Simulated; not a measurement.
# Single-point calculation, with input and output: Zr₄S₈N (part 1 of 2)

System: Zr₄S₈N (slab, 13 atoms in the cell).
Method: DFT, PBE, dispersion d3bj, plane waves, PAW, PAW set soft_1, spin-polarised.

Some settings of this run were made unusual or wrong on purpose.

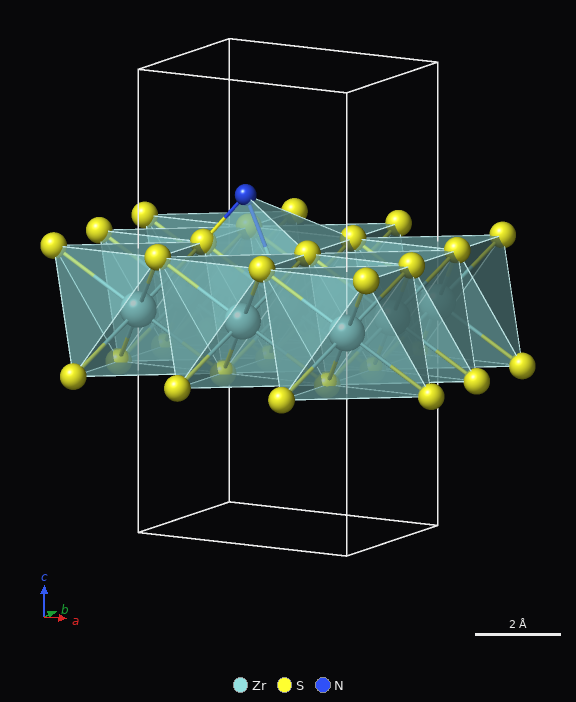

*The structure as given in the input (polyhedral view of the cell of the calculation, with the vacuum cut short, seen slightly off an axis; polyhedra are completed across the faces of the cell).*

## Outcome

- outcome: converged
- electrons treated: 101
- free energy: −24353.6488 eV
- Fermi energy: −1.328 eV
- gap on the k-point mesh: 0.02 eV
- net moment of the cell: 1.03 μB
- integrated absolute moment: 1.21 μB
- largest force (length of the vector): 1.479 eV/Å
- hardware: 4 threads of Arm Neoverse V1, 24 GiB of memory available, shared host
- wall time: 90 s (CPU time 5.9 min)
- peak memory: 2 GiB

## Notes

This input holds a deliberate fault: an extremely tight threshold (`scf.convergence.dr2_threshold`). The threshold was met all the same, at the cost of more iterations.

## Input
```yaml
crystal:
  lattice:
    - [7.2984886156, -1.0e-10, 0.0]
    - [-3.6492443077, 6.3206765503, 0.0]
    - [0.0, 0.0, 18.4173079294]
  atoms:
    - { symbol: Zr, position: [0.0, 0.0, 0.2963871802] }
    - { symbol: Zr, position: [0.0, 0.5, 0.2963871802] }
    - { symbol: Zr, position: [0.5, 0.0, 0.2963871802] }
    - { symbol: Zr, position: [0.5, 0.5, 0.2963871802] }
    - { symbol: S, position: [0.1666666667, 0.3333333334, 0.3755873527] }
    - { symbol: S, position: [0.1666666667, 0.8333333334, 0.3755873527] }
    - { symbol: S, position: [0.6666666667, 0.3333333334, 0.3755873527] }
    - { symbol: S, position: [0.6666666667, 0.8333333334, 0.3755873527] }
    - { symbol: S, position: [0.3333333333, 0.1666666667, 0.2171870078] }
    - { symbol: S, position: [0.3333333333, 0.6666666666, 0.2171870078] }
    - { symbol: S, position: [0.8333333333, 0.1666666667, 0.2171870078] }
    - { symbol: S, position: [0.8333333333, 0.6666666667, 0.2171870078] }
    - { symbol: "N", position: [0.3333333333, 0.4166666666, 0.4385192212], spin: 3.0 }
basis:
  ecutwfc: 420
kpoints:
  mp_grid: { grid: [6, 6, 1] }
hamiltonian:
  xc: pbe
  pseudopotentials: { kind: paw, paw: { folder: soft_1 } }
  dispersion: d3bj
scf:
  occupations: { method: gaussian, width: 0.05 }
  convergence: { dr2_threshold: 1.0e-16 }
  max_iter: 75
output:
  forces: true
  eigenvalues: true
magnetization:
  spin_polarized: true
efield:
  axis: 3
  dipole_correction: true
  ramp_width: 0.04
```

Launch command:
```bash
dft run input.yaml --threads 4 --pin off --max-ram 12288MiB --backend cpu --events-out ev --progress --plain --runs-dir out
```

## What the program printed
```
Engine: dft, aarch64-unknown-linux-gnu
Pseudopotentials: kind: paw
Pseudopotential: Zr, paw, valence charge 12, recommended cutoff 420 eV (normal), [file]
Pseudopotential: S, paw, valence charge 6, recommended cutoff 420 eV (normal), [file]
Pseudopotential: N, paw, valence charge 5, recommended cutoff 420 eV (normal), [file]
Functional definition: PBE
  parameter kappa = 0.804
  parameter beta = 0.06672455060314922
  exchange = pbe_x(kappa = kappa, mu = beta*pi^2/3)
  correlation = pbe_c(beta = beta)
Crystal: 13 atoms, lattice volume = 849.616 Å³
Basis set: ecut = 420 eV, 16657 PW (Γ), exchange–correlation on 100×100×250 points (8 copies of the dense FFT grid, shifted against one another)
Bands: 65, of which v1, the nominal top of the filled ones, is band 51 counted from 1 (50 counted from 0)
Symmetry: 2 space group operations
k-points: 13 of 36 (time reversal used)
Non-local potential: Zr, projectors of the file, l = 0: 3, l = 1: 2, l = 2: 2, l = 3: 1
Non-local potential: S, projectors of the file, l = 0: 2, l = 1: 2, l = 2: 1
Non-local potential: N, projectors of the file, l = 0: 2, l = 1: 2, l = 2: 1
PAW form: soft (Blöchl's): semilocal exchange-correlation on the pseudo side does not see the compensation charge
PAW one-centre angular grid: Zr, 590 points (default); XC on 64 Gauss nodes
PAW one-centre angular grid: S, 110 points (default); XC on 64 Gauss nodes
PAW one-centre angular grid: N, 110 points (default); XC on 64 Gauss nodes
Initial density: superposition of atomic densities (neutral atoms: chi_scale 0, normalization atom)
Starting moments: Σ|m| = 3 μB on 1 of 13 sites
Initial wavefunctions: pseudopotential atomic-orbital guess
Functional: x = pbe(κ = 0.804, μ = 0.2195149727645171), c = pbe(β = 0.06672455060314922)
```
